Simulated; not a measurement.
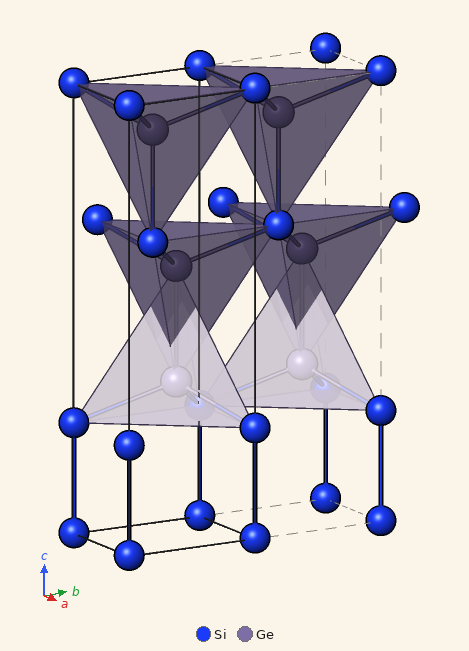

This polyhedral model is shown slightly off an axis. The conventional unit cell (solid box) is repeated to 1×2×1 cells. Some atoms of the next cells are drawn as well.

SiGe, space group P3m1 (No. 156), a = 3.93 Å, b = 3.93 Å, c = 9.59 Å, α = 90.00°, β = 90.00°, γ = 120.00°.

Run with difference of finished runs, DFT, PBE0, plane waves, PAW and these settings: 420 eV cutoff.

**Is the electronic structure metallic or gapped?**

A semiconductor at this level, with a gap of 1.71 eV.

Its origin is a structure type filled with these elements by a generator (whether the compound takes this form wasn't checked). Earlier steps of the study, as a rule a relaxation of our own, may have changed the cell and positions, so they can lie some per cent off the listed ones. It went into a calculation with the program.
